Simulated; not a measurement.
Molecular dynamics of BSiH$_{6}$F (part 1 of 5)

The run: molecular dynamics of BSiH$_{6}$F. Method and program: RKS PBE/def2-SVP.

It belongs to a series of runs on one base structure; here: dynamics from the highest image of the converged band. Figures and captions count atoms from 1; the log counts them from 0 in places.

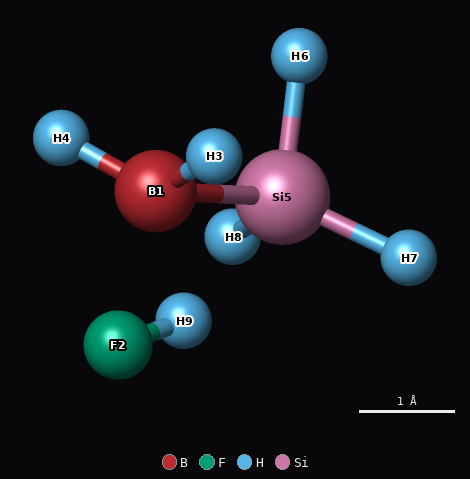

The starting structure (ball-and-stick view, seen at a tilt; atoms are numbered from 1 in the order of the input). Bond lengths as drawn: B–H 1.21 Å, B–Si 2.11 Å, F–H 1.09 Å and H–Si 1.51 Å.

Input file
```yaml
crystal:
  periodic: [false, false, false]
  atoms:
    - { symbol: B, position_ang: [-0.117478, -0.291331, 0.105714] }
    - { symbol: F, position_ang: [0.310605, 0.642132, 1.462308] }
    - { symbol: H, position_ang: [0.720976, -0.092471, -0.747463] }
    - { symbol: H, position_ang: [-1.299989, -0.113432, -0.095414] }
    - { symbol: Si, position_ang: [0.122383, -2.279386, 0.784379] }
    - { symbol: H, position_ang: [-0.301024, -2.857768, -0.54161] }
    - { symbol: H, position_ang: [1.514382, -2.760926, 1.098085] }
    - { symbol: H, position_ang: [-0.812386, -2.785053, 1.851411] }
    - { symbol: H, position_ang: [0.346833, -0.446165, 1.539989] }
basis:
  gaussian: { orbitals: def2-SVP }
hamiltonian:
  xc: pbe
md:
  timestep: 0.5
  n_steps: 200
  ensemble: nve
  temperature: 300.0
  initial_velocities: maxwell_boltzmann
  seed: 11508
```

Machine: 1 thread of Arm Neoverse V1, 24 GiB of memory available, shared host.

Launch command:
```bash
dft run input.yaml --threads 1 --pin off --max-ram 2048MiB --backend cpu --events-out ev --progress --plain --runs-dir out
```

What the program printed
```
Engine: dft, aarch64-unknown-linux-gnu
Functional definition: PBE
  parameter kappa = 0.804
  parameter beta = 0.06672455060314922
  exchange = pbe_x(kappa = kappa, mu = beta*pi^2/3)
  correlation = pbe_c(beta = beta)
846 factors; their error is unknown
mean field evaluation 1: about -11351.2477 eV, gradient 2.5e1 eV
mean field evaluation 2: about -11350.8509 eV, gradient 2.7e1 eV
mean field evaluation 4: about -11353.5120 eV, gradient 3.1e0 eV
mean field evaluation 8: about -11353.5275 eV, gradient 3.3e-2 eV
mean field evaluation 16: about -11353.4740 eV, gradient 4.9e-5 eV
mean field -11353.47398581 eV, -417.2324733173 hartree, gradient 4.9e-5 eV, S^2 0.000000; 0 other end points of the search recorded, 0 dependent functions left out
the calculation of the forces begins
reference -11353.47401780 eV, -417.2324744932 hartree; 17, 17 occupied and 59, 59 virtual orbitals, 846 factors
md step     0: t =     0.00 fs  T =   300.0 K  F+E_penalty+E_count = -11353.47398581 eV  E_kin = 0.271446 eV  conserved = -11353.20253981 eV  (24 SCF iters)
these checks for a lower state are left out or cut short: starts, cluster_reference, orbital_swaps, neighbouring_geometries, increment
846 factors; their error is unknown
mean field -11353.47014528 eV, -417.2323321806 hartree, gradient 1.5e-5 eV, S^2 0.000000; 0 other end points of the search recorded, 0 dependent functions left out
the calculation of the forces begins
reference -11353.47017726 eV, -417.2323333558 hartree; 17, 17 occupied and 59, 59 virtual orbitals, 846 factors
md step     1: t =     0.50 fs  T =   295.8 K  F+E_penalty+E_count = -11353.47014528 eV  E_kin = 0.267648 eV  conserved = -11353.20249773 eV  (30 SCF iters)
[... from here on the SCF iterations and repeated set-up lines of each step are left out, up to the last step ...]
md step     2: t =     1.00 fs  T =   283.9 K  F+E_penalty+E_count = -11353.45929072 eV  E_kin = 0.256913 eV  conserved = -11353.20237761 eV  (30 SCF iters)
md step     3: t =     1.50 fs  T =   266.4 K  F+E_penalty+E_count = -11353.44328668 eV  E_kin = 0.241080 eV  conserved = -11353.20220674 eV  (30 SCF iters)
md step     4: t =     2.00 fs  T =   246.2 K  F+E_penalty+E_count = -11353.42477570 eV  E_kin = 0.222746 eV  conserved = -11353.20202933 eV  (30 SCF iters)
md step     5: t =     2.50 fs  T =   226.1 K  F+E_penalty+E_count = -11353.40649924 eV  E_kin = 0.204605 eV  conserved = -11353.20189394 eV  (30 SCF iters)
md step     6: t =     3.00 fs  T =   208.6 K  F+E_penalty+E_count = -11353.39055833 eV  E_kin = 0.188724 eV  conserved = -11353.20183466 eV  (30 SCF iters)
md step     7: t =     3.50 fs  T =   194.5 K  F+E_penalty+E_count = -11353.37789052 eV  E_kin = 0.176032 eV  conserved = -11353.20185812 eV  (30 SCF iters)
md step     8: t =     4.00 fs  T =   183.7 K  F+E_penalty+E_count = -11353.36816391 eV  E_kin = 0.166222 eV  conserved = -11353.20194169 eV  (30 SCF iters)
md step     9: t =     4.50 fs  T =   174.7 K  F+E_penalty+E_count = -11353.36010804 eV  E_kin = 0.158062 eV  conserved = -11353.20204615 eV  (29 SCF iters)
md step    10: t =     5.00 fs  T =   165.7 K  F+E_penalty+E_count = -11353.35210591 eV  E_kin = 0.149973 eV  conserved = -11353.20213242 eV  (29 SCF iters)
md step    11: t =     5.50 fs  T =   155.4 K  F+E_penalty+E_count = -11353.34279492 eV  E_kin = 0.140620 eV  conserved = -11353.20217466 eV  (29 SCF iters)
md step    12: t =     6.00 fs  T =   142.9 K  F+E_penalty+E_count = -11353.33147700 eV  E_kin = 0.129312 eV  conserved = -11353.20216478 eV  (29 SCF iters)
md step    13: t =     6.50 fs  T =   128.4 K  F+E_penalty+E_count = -11353.31826286 eV  E_kin = 0.116154 eV  conserved = -11353.20210921 eV  (29 SCF iters)
md step    14: t =     7.00 fs  T =   112.7 K  F+E_penalty+E_count = -11353.30398617 eV  E_kin = 0.101963 eV  conserved = -11353.20202325 eV  (29 SCF iters)
md step    15: t =     7.50 fs  T =    97.3 K  F+E_penalty+E_count = -11353.28997174 eV  E_kin = 0.088046 eV  conserved = -11353.20192574 eV  (29 SCF iters)
md step    16: t =     8.00 fs  T =    83.9 K  F+E_penalty+E_count = -11353.27774142 eV  E_kin = 0.075906 eV  conserved = -11353.20183541 eV  (25 SCF iters)
md step    17: t =     8.50 fs  T =    74.0 K  F+E_penalty+E_count = -11353.26871685 eV  E_kin = 0.066949 eV  conserved = -11353.20176785 eV  (29 SCF iters)
md step    18: t =     9.00 fs  T =    68.8 K  F+E_penalty+E_count = -11353.26396115 eV  E_kin = 0.062225 eV  conserved = -11353.20173589 eV  (29 SCF iters)
md step    19: t =     9.50 fs  T =    68.8 K  F+E_penalty+E_count = -11353.26398056 eV  E_kin = 0.062234 eV  conserved = -11353.20174622 eV  (29 SCF iters)
md step    20: t =    10.00 fs  T =    73.8 K  F+E_penalty+E_count = -11353.26861668 eV  E_kin = 0.066818 eV  conserved = -11353.20179893 eV  (29 SCF iters)
md step    21: t =    10.50 fs  T =    83.1 K  F+E_penalty+E_count = -11353.27704542 eV  E_kin = 0.075159 eV  conserved = -11353.20188689 eV  (29 SCF iters)
md step    22: t =    11.00 fs  T =    94.9 K  F+E_penalty+E_count = -11353.28789390 eV  E_kin = 0.085898 eV  conserved = -11353.20199580 eV  (29 SCF iters)
md step    23: t =    11.50 fs  T =   107.6 K  F+E_penalty+E_count = -11353.29947180 eV  E_kin = 0.097366 eV  conserved = -11353.20210557 eV  (29 SCF iters)
md step    24: t =    12.00 fs  T =   119.3 K  F+E_penalty+E_count = -11353.31009281 eV  E_kin = 0.107900 eV  conserved = -11353.20219260 eV  (29 SCF iters)
md step    25: t =    12.50 fs  T =   128.4 K  F+E_penalty+E_count = -11353.31844124 eV  E_kin = 0.116206 eV  conserved = -11353.20223510 eV  (29 SCF iters)
md step    26: t =    13.00 fs  T =   134.5 K  F+E_penalty+E_count = -11353.32390700 eV  E_kin = 0.121688 eV  conserved = -11353.20221904 eV  (29 SCF iters)
md step    27: t =    13.50 fs  T =   137.8 K  F+E_penalty+E_count = -11353.32679087 eV  E_kin = 0.124646 eV  conserved = -11353.20214524 eV  (28 SCF iters)
md step    28: t =    14.00 fs  T =   139.5 K  F+E_penalty+E_count = -11353.32827648 eV  E_kin = 0.126243 eV  conserved = -11353.20203339 eV  (28 SCF iters)
md step    29: t =    14.50 fs  T =   141.7 K  F+E_penalty+E_count = -11353.33011179 eV  E_kin = 0.128192 eV  conserved = -11353.20191994 eV  (28 SCF iters)
md step    30: t =    15.00 fs  T =   146.1 K  F+E_penalty+E_count = -11353.33404471 eV  E_kin = 0.132198 eV  conserved = -11353.20184643 eV  (28 SCF iters)
md step    31: t =    15.50 fs  T =   154.0 K  F+E_penalty+E_count = -11353.34119139 eV  E_kin = 0.139348 eV  conserved = -11353.20184303 eV  (28 SCF iters)
md step    32: t =    16.00 fs  T =   165.4 K  F+E_penalty+E_count = -11353.35158807 eV  E_kin = 0.149675 eV  conserved = -11353.20191265 eV  (28 SCF iters)
md step    33: t =    16.50 fs  T =   179.2 K  F+E_penalty+E_count = -11353.36413888 eV  E_kin = 0.162107 eV  conserved = -11353.20203155 eV  (28 SCF iters)
md step    34: t =    17.00 fs  T =   193.2 K  F+E_penalty+E_count = -11353.37698263 eV  E_kin = 0.174824 eV  conserved = -11353.20215840 eV  (25 SCF iters)
md step    35: t =    17.50 fs  T =   205.4 K  F+E_penalty+E_count = -11353.38812286 eV  E_kin = 0.185870 eV  conserved = -11353.20225243 eV  (28 SCF iters)
md step    36: t =    18.00 fs  T =   214.2 K  F+E_penalty+E_count = -11353.39605692 eV  E_kin = 0.193769 eV  conserved = -11353.20228775 eV  (28 SCF iters)
md step    37: t =    18.50 fs  T =   218.7 K  F+E_penalty+E_count = -11353.40018502 eV  E_kin = 0.197926 eV  conserved = -11353.20225897 eV  (28 SCF iters)
md step    38: t =    19.00 fs  T =   219.6 K  F+E_penalty+E_count = -11353.40090772 eV  E_kin = 0.198729 eV  conserved = -11353.20217845 eV  (28 SCF iters)
md step    39: t =    19.50 fs  T =   218.1 K  F+E_penalty+E_count = -11353.39944610 eV  E_kin = 0.197377 eV  conserved = -11353.20206909 eV  (28 SCF iters)
md step    40: t =    20.00 fs  T =   216.1 K  F+E_penalty+E_count = -11353.39748927 eV  E_kin = 0.195532 eV  conserved = -11353.20195733 eV  (27 SCF iters)
md step    41: t =    20.50 fs  T =   215.4 K  F+E_penalty+E_count = -11353.39678329 eV  E_kin = 0.194917 eV  conserved = -11353.20186675 eV  (27 SCF iters)
md step    42: t =    21.00 fs  T =   217.7 K  F+E_penalty+E_count = -11353.39875909 eV  E_kin = 0.196945 eV  conserved = -11353.20181388 eV  (27 SCF iters)
md step    43: t =    21.50 fs  T =   223.8 K  F+E_penalty+E_count = -11353.40426717 eV  E_kin = 0.202462 eV  conserved = -11353.20180504 eV  (27 SCF iters)
md step    44: t =    22.00 fs  T =   233.9 K  F+E_penalty+E_count = -11353.41346393 eV  E_kin = 0.211626 eV  conserved = -11353.20183761 eV  (27 SCF iters)
md step    45: t =    22.50 fs  T =   247.5 K  F+E_penalty+E_count = -11353.42585244 eV  E_kin = 0.223952 eV  conserved = -11353.20190075 eV  (27 SCF iters)
md step    46: t =    23.00 fs  T =   263.6 K  F+E_penalty+E_count = -11353.44044877 eV  E_kin = 0.238468 eV  conserved = -11353.20198034 eV  (27 SCF iters)
md step    47: t =    23.50 fs  T =   280.6 K  F+E_penalty+E_count = -11353.45599959 eV  E_kin = 0.253935 eV  conserved = -11353.20206492 eV  (27 SCF iters)
md step    48: t =    24.00 fs  T =   297.3 K  F+E_penalty+E_count = -11353.47116756 eV  E_kin = 0.269019 eV  conserved = -11353.20214823 eV  (27 SCF iters)
md step    49: t =    24.50 fs  T =   312.1 K  F+E_penalty+E_count = -11353.48464648 eV  E_kin = 0.282420 eV  conserved = -11353.20222604 eV  (27 SCF iters)
md step    50: t =    25.00 fs  T =   323.8 K  F+E_penalty+E_count = -11353.49524923 eV  E_kin = 0.292961 eV  conserved = -11353.20228869 eV  (27 SCF iters)
md step    51: t =    25.50 fs  T =   331.3 K  F+E_penalty+E_count = -11353.50206742 eV  E_kin = 0.299749 eV  conserved = -11353.20231871 eV  (27 SCF iters)
md step    52: t =    26.00 fs  T =   334.3 K  F+E_penalty+E_count = -11353.50474765 eV  E_kin = 0.302452 eV  conserved = -11353.20229558 eV  (27 SCF iters)
md step    53: t =    26.50 fs  T =   333.3 K  F+E_penalty+E_count = -11353.50379594 eV  E_kin = 0.301587 eV  conserved = -11353.20220914 eV  (25 SCF iters)
md step    54: t =    27.00 fs  T =   330.0 K  F+E_penalty+E_count = -11353.50070021 eV  E_kin = 0.298626 eV  conserved = -11353.20207425 eV  (27 SCF iters)
md step    55: t =    27.50 fs  T =   326.9 K  F+E_penalty+E_count = -11353.49767638 eV  E_kin = 0.295745 eV  conserved = -11353.20193165 eV  (27 SCF iters)
md step    56: t =    28.00 fs  T =   326.3 K  F+E_penalty+E_count = -11353.49703098 eV  E_kin = 0.295198 eV  conserved = -11353.20183321 eV  (27 SCF iters)
md step    57: t =    28.50 fs  T =   329.9 K  F+E_penalty+E_count = -11353.50036228 eV  E_kin = 0.298543 eV  conserved = -11353.20181887 eV  (27 SCF iters)
md step    58: t =    29.00 fs  T =   338.2 K  F+E_penalty+E_count = -11353.50794133 eV  E_kin = 0.306042 eV  conserved = -11353.20189908 eV  (27 SCF iters)
md step    59: t =    29.50 fs  T =   349.8 K  F+E_penalty+E_count = -11353.51854102 eV  E_kin = 0.316489 eV  conserved = -11353.20205155 eV  (27 SCF iters)
md step    60: t =    30.00 fs  T =   362.0 K  F+E_penalty+E_count = -11353.52977117 eV  E_kin = 0.327540 eV  conserved = -11353.20223145 eV  (27 SCF iters)
md step    61: t =    30.50 fs  T =   371.8 K  F+E_penalty+E_count = -11353.53876970 eV  E_kin = 0.336383 eV  conserved = -11353.20238711 eV  (27 SCF iters)
md step    62: t =    31.00 fs  T =   376.4 K  F+E_penalty+E_count = -11353.54300612 eV  E_kin = 0.340530 eV  conserved = -11353.20247581 eV  (27 SCF iters)
md step    63: t =    31.50 fs  T =   374.1 K  F+E_penalty+E_count = -11353.54096503 eV  E_kin = 0.338491 eV  conserved = -11353.20247368 eV  (27 SCF iters)
md step    64: t =    32.00 fs  T =   364.9 K  F+E_penalty+E_count = -11353.53254597 eV  E_kin = 0.330166 eV  conserved = -11353.20237982 eV  (27 SCF iters)
md step    65: t =    32.50 fs  T =   350.2 K  F+E_penalty+E_count = -11353.51908213 eV  E_kin = 0.316861 eV  conserved = -11353.20222100 eV  (27 SCF iters)
md step    66: t =    33.00 fs  T =   332.5 K  F+E_penalty+E_count = -11353.50293965 eV  E_kin = 0.300895 eV  conserved = -11353.20204436 eV  (26 SCF iters)
md step    67: t =    33.50 fs  T =   314.9 K  F+E_penalty+E_count = -11353.48680124 eV  E_kin = 0.284901 eV  conserved = -11353.20190061 eV  (27 SCF iters)
md step    68: t =    34.00 fs  T =   299.6 K  F+E_penalty+E_count = -11353.47289201 eV  E_kin = 0.271069 eV  conserved = -11353.20182275 eV  (27 SCF iters)
md step    69: t =    34.50 fs  T =   288.1 K  F+E_penalty+E_count = -11353.46247002 eV  E_kin = 0.260657 eV  conserved = -11353.20181329 eV  (27 SCF iters)
md step    70: t =    35.00 fs  T =   280.6 K  F+E_penalty+E_count = -11353.45577054 eV  E_kin = 0.253921 eV  conserved = -11353.20184980 eV  (27 SCF iters)
md step    71: t =    35.50 fs  T =   276.8 K  F+E_penalty+E_count = -11353.45232645 eV  E_kin = 0.250423 eV  conserved = -11353.20190335 eV  (27 SCF iters)
md step    72: t =    36.00 fs  T =   275.7 K  F+E_penalty+E_count = -11353.45139579 eV  E_kin = 0.249441 eV  conserved = -11353.20195521 eV  (24 SCF iters)
md step    73: t =    36.50 fs  T =   276.6 K  F+E_penalty+E_count = -11353.45224587 eV  E_kin = 0.250244 eV  conserved = -11353.20200199 eV  (27 SCF iters)
md step    74: t =    37.00 fs  T =   278.7 K  F+E_penalty+E_count = -11353.45421202 eV  E_kin = 0.252163 eV  conserved = -11353.20204924 eV  (27 SCF iters)
md step    75: t =    37.50 fs  T =   281.3 K  F+E_penalty+E_count = -11353.45661680 eV  E_kin = 0.254515 eV  conserved = -11353.20210197 eV  (27 SCF iters)
md step    76: t =    38.00 fs  T =   283.5 K  F+E_penalty+E_count = -11353.45869814 eV  E_kin = 0.256542 eV  conserved = -11353.20215636 eV  (27 SCF iters)
md step    77: t =    38.50 fs  T =   284.6 K  F+E_penalty+E_count = -11353.45966583 eV  E_kin = 0.257468 eV  conserved = -11353.20219781 eV  (27 SCF iters)
md step    78: t =    39.00 fs  T =   283.7 K  F+E_penalty+E_count = -11353.45892027 eV  E_kin = 0.256714 eV  conserved = -11353.20220643 eV  (27 SCF iters)
md step    79: t =    39.50 fs  T =   280.9 K  F+E_penalty+E_count = -11353.45636708 eV  E_kin = 0.254204 eV  conserved = -11353.20216326 eV  (27 SCF iters)
md step    80: t =    40.00 fs  T =   277.0 K  F+E_penalty+E_count = -11353.45269750 eV  E_kin = 0.250634 eV  conserved = -11353.20206312 eV  (27 SCF iters)
md step    81: t =    40.50 fs  T =   273.6 K  F+E_penalty+E_count = -11353.44945497 eV  E_kin = 0.247530 eV  conserved = -11353.20192518 eV  (27 SCF iters)
md step    82: t =    41.00 fs  T =   272.9 K  F+E_penalty+E_count = -11353.44874452 eV  E_kin = 0.246953 eV  conserved = -11353.20179141 eV  (27 SCF iters)
md step    83: t =    41.50 fs  T =   277.3 K  F+E_penalty+E_count = -11353.45258265 eV  E_kin = 0.250866 eV  conserved = -11353.20171618 eV  (27 SCF iters)
md step    84: t =    42.00 fs  T =   287.7 K  F+E_penalty+E_count = -11353.46206969 eV  E_kin = 0.260328 eV  conserved = -11353.20174206 eV  (27 SCF iters)
md step    85: t =    42.50 fs  T =   303.8 K  F+E_penalty+E_count = -11353.47674772 eV  E_kin = 0.274873 eV  conserved = -11353.20187506 eV  (27 SCF iters)
md step    86: t =    43.00 fs  T =   323.2 K  F+E_penalty+E_count = -11353.49451104 eV  E_kin = 0.292434 eV  conserved = -11353.20207721 eV  (27 SCF iters)
md step    87: t =    43.50 fs  T =   342.5 K  F+E_penalty+E_count = -11353.51219305 eV  E_kin = 0.309913 eV  conserved = -11353.20228030 eV  (27 SCF iters)
md step    88: t =    44.00 fs  T =   358.3 K  F+E_penalty+E_count = -11353.52660100 eV  E_kin = 0.324182 eV  conserved = -11353.20241925 eV  (27 SCF iters)
md step    89: t =    44.50 fs  T =   368.1 K  F+E_penalty+E_count = -11353.53551792 eV  E_kin = 0.333058 eV  conserved = -11353.20245949 eV  (27 SCF iters)
md step    90: t =    45.00 fs  T =   371.2 K  F+E_penalty+E_count = -11353.53825340 eV  E_kin = 0.335847 eV  conserved = -11353.20240630 eV  (24 SCF iters)
md step    91: t =    45.50 fs  T =   368.4 K  F+E_penalty+E_count = -11353.53559361 eV  E_kin = 0.333302 eV  conserved = -11353.20229184 eV  (27 SCF iters)
md step    92: t =    46.00 fs  T =   361.5 K  F+E_penalty+E_count = -11353.52929682 eV  E_kin = 0.327135 eV  conserved = -11353.20216144 eV  (27 SCF iters)
md step    93: t =    46.50 fs  T =   352.9 K  F+E_penalty+E_count = -11353.52139200 eV  E_kin = 0.319337 eV  conserved = -11353.20205540 eV  (28 SCF iters)
md step    94: t =    47.00 fs  T =   344.3 K  F+E_penalty+E_count = -11353.51354565 eV  E_kin = 0.311547 eV  conserved = -11353.20199858 eV  (29 SCF iters)
md step    95: t =    47.50 fs  T =   336.7 K  F+E_penalty+E_count = -11353.50666425 eV  E_kin = 0.304668 eV  conserved = -11353.20199646 eV  (27 SCF iters)
md step    96: t =    48.00 fs  T =   330.2 K  F+E_penalty+E_count = -11353.50080201 eV  E_kin = 0.298766 eV  conserved = -11353.20203608 eV  (27 SCF iters)
md step    97: t =    48.50 fs  T =   324.1 K  F+E_penalty+E_count = -11353.49535772 eV  E_kin = 0.293264 eV  conserved = -11353.20209387 eV  (27 SCF iters)
md step    98: t =    49.00 fs  T =   317.5 K  F+E_penalty+E_count = -11353.48945367 eV  E_kin = 0.287310 eV  conserved = -11353.20214379 eV  (27 SCF iters)
md step    99: t =    49.50 fs  T =   309.6 K  F+E_penalty+E_count = -11353.48233374 eV  E_kin = 0.280162 eV  conserved = -11353.20217164 eV  (27 SCF iters)
md step   100: t =    50.00 fs  T =   300.0 K  F+E_penalty+E_count = -11353.47358280 eV  E_kin = 0.271401 eV  conserved = -11353.20218181 eV  (27 SCF iters)
md step   101: t =    50.50 fs  T =   288.3 K  F+E_penalty+E_count = -11353.46306470 eV  E_kin = 0.260873 eV  conserved = -11353.20219192 eV  (28 SCF iters)
md step   102: t =    51.00 fs  T =   274.6 K  F+E_penalty+E_count = -11353.45066584 eV  E_kin = 0.248451 eV  conserved = -11353.20221446 eV  (27 SCF iters)
md step   103: t =    51.50 fs  T =   258.5 K  F+E_penalty+E_count = -11353.43611432 eV  E_kin = 0.233874 eV  conserved = -11353.20223995 eV  (28 SCF iters)
md step   104: t =    52.00 fs  T =   239.7 K  F+E_penalty+E_count = -11353.41912622 eV  E_kin = 0.216889 eV  conserved = -11353.20223678 eV  (27 SCF iters)
md step   105: t =    52.50 fs  T =   218.5 K  F+E_penalty+E_count = -11353.39987070 eV  E_kin = 0.197698 eV  conserved = -11353.20217310 eV  (27 SCF iters)
md step   106: t =    53.00 fs  T =   196.0 K  F+E_penalty+E_count = -11353.37943265 eV  E_kin = 0.177389 eV  conserved = -11353.20204402 eV  (26 SCF iters)
md step   107: t =    53.50 fs  T =   174.6 K  F+E_penalty+E_count = -11353.35987210 eV  E_kin = 0.157989 eV  conserved = -11353.20188284 eV  (28 SCF iters)
md step   108: t =    54.00 fs  T =   156.9 K  F+E_penalty+E_count = -11353.34371354 eV  E_kin = 0.141966 eV  conserved = -11353.20174765 eV  (24 SCF iters)
md step   109: t =    54.50 fs  T =   145.2 K  F+E_penalty+E_count = -11353.33306336 eV  E_kin = 0.131371 eV  conserved = -11353.20169265 eV  (28 SCF iters)
md step   110: t =    55.00 fs  T =   140.4 K  F+E_penalty+E_count = -11353.32878670 eV  E_kin = 0.127047 eV  conserved = -11353.20173979 eV  (29 SCF iters)
md step   111: t =    55.50 fs  T =   141.8 K  F+E_penalty+E_count = -11353.33015310 eV  E_kin = 0.128281 eV  conserved = -11353.20187165 eV  (28 SCF iters)
```

Cost: the PBE/def2-SVP dynamics run behind this (9 atoms in its input) needed 6 min of wall time on one thread of Arm Neoverse V1. The machine was shared with other jobs. The program was a development build.
